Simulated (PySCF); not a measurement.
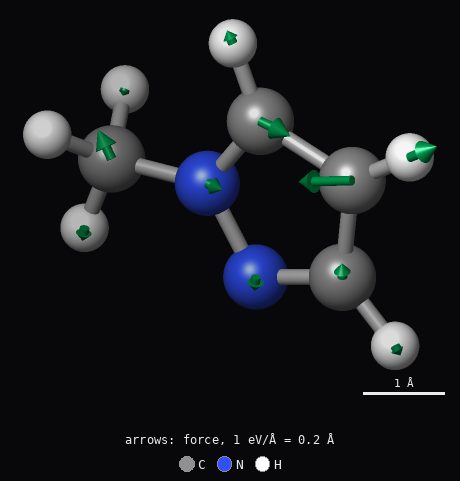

Starting geometry of C$_{4}$H$_{6}$N$_{2}$ with the computed forces as green arrows. A ball-and-stick model, seen at a tilt.

The start comes from GFN2-xTB. Its atoms were then displaced at random by about 0.01 Å.

The calculation used PBE0-D3(BJ)/def2-SVP geometry optimisation, gas phase (PySCF 2.14.0, density-fitted response routines). 

> Is this structure relaxed? If not, where do the atoms go?

It isn't relaxed: the largest force vector, on a C atom, is 4.23 eV/Å. The final displacements have little in common with the starting forces (cosine between the two patterns 0.03). The energy falls by 19.3 kJ/mol in 16 geometry steps. The largest move after the best rigid fit is that of an H atom, 0.69 Å. Largest moves by element: H 0.69 Å, N 0.20 Å, C 0.18 Å. Among the contacts that change: C–H 1.031 → 1.087 Å, C–C 1.423 → 1.382 Å, C–N 1.407 → 1.438 Å, C–H 1.069 → 1.099 Å. Bond angles that change, for instance: H–C–H 106.8° → 109.1°, C–C–H 129.5° → 131.7°, C–C–C 102.0° → 104.0°. Among other motions, torsion angles change about C–N by about 50°.

Time and hardware: the PBE0-D3(BJ)/def2-SVP geometry optimisation behind this (12 atoms in its input) took 69 s of wall time on one thread of Arm Neoverse V1, with a peak memory of 0.47 GiB. The host was shared with other jobs.
